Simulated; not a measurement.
## Electronic structure of C2H7InO2 in real space

```xyz
12

C    -1.6662    0.6050   -0.6388
C    -0.2136    1.0235   -0.4424
In    1.0436   -0.5416    0.3487
O     1.3584   -1.1142    2.2474
O     2.1199   -1.7473   -0.8266
H    -2.2611    1.4293   -1.0673
H    -2.1506    0.3190    0.3082
H    -1.7617   -0.2503   -1.3256
H    -0.1309    1.8853    0.2375
H     0.2512    1.3163   -1.3963
H     0.8882   -0.5780    2.8948
H     2.5997   -2.4019   -0.3056
```

Geometry: PBE0-D4/def2-SVP; core potentials replace the inner electrons of In.

Theory: isolated molecule in a Gaussian basis; Kohn-Sham density functional theory, functional PBE0.

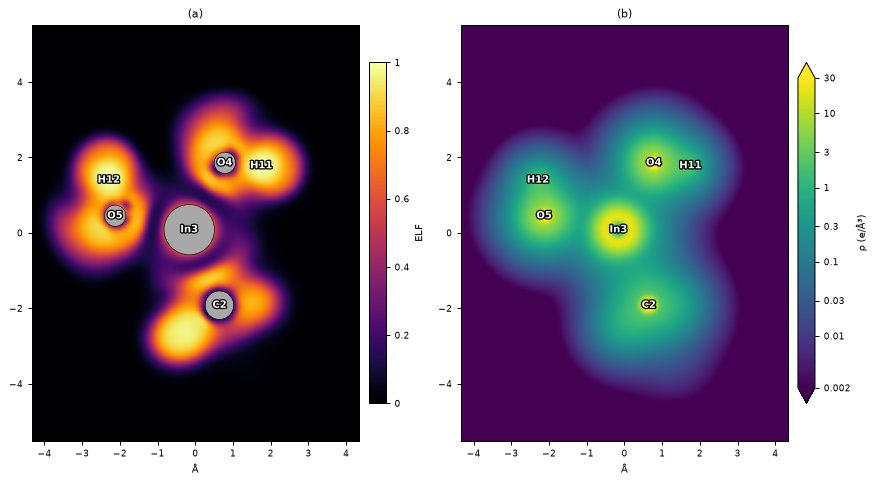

Figure 1. (a) ELF; (b) electron density on the plane of atoms C2, In3 and O4. Grey discs cover the atomic cores in the ELF map.

**Read the bonding off the picture.**

Atoms in the plane: C, In, O and H.
In–O (2.00 Å): ρ is about 0.7 e/Å³ halfway; the ELF peaks at about 0.85 in the valence shell of O, 0.6 Å from its nucleus, and drops to about 0.10 between the two atoms.
C–In (2.16 Å): the density is about 0.66 e/Å³ at the midpoint; the ELF peaks at about 0.90 in the valence shell of C, 0.7 Å from its nucleus, and drops to about 0.20 between the two atoms.
O–H (0.96 Å): ρ is about 3.6 e/Å³ halfway; the ELF climbs to about 1 towards the hydrogen, as it does in any bond to H; a covalent bond by its length.
The ELF also peaks beside O5 and O4, away from the bonds: lone-pair regions.

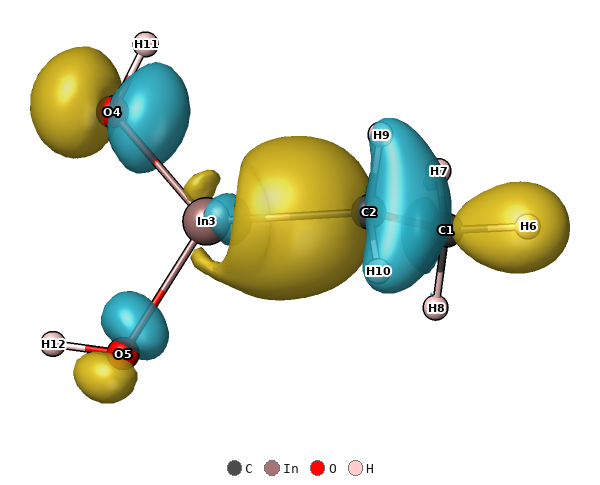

Figure 2. One frontier orbital at ±0.15 Å⁻³ᐟ² (yellow and cyan are the two phases), seen at a tilt.

**Which orbital is it: HOMO or LUMO?**

The HOMO, at −7.93 eV. Its weight (Hirshfeld) is mainly on C2 (about 30 %), O4 (about 25 %), In3 (about 20 %) and C1 (about 5 %).

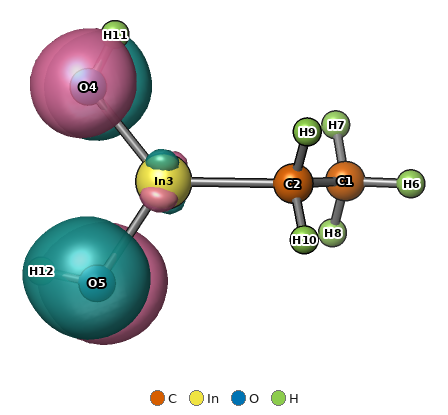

Figure 3. The HOMO−1 at ±0.1 Å⁻³ᐟ² (teal and pink are the two phases), seen across its widest extent.

**Where does this orbital lie, and at what energy?**

By Hirshfeld shares it lies mainly on O5 (about 55 %) and O4 (about 30 %). Its energy is −8.11 eV.

Cost: the run behind this (12 atoms in its input) took 7.5 s of wall time on 2 threads of Arm Neoverse V1. The command was `dft run input.yaml --threads 2 --pin off --max-ram 5220MiB --events-out events.jsonl --progress --plain --runs-dir runs`. The host was shared, so the time is rough. The program was a development build.
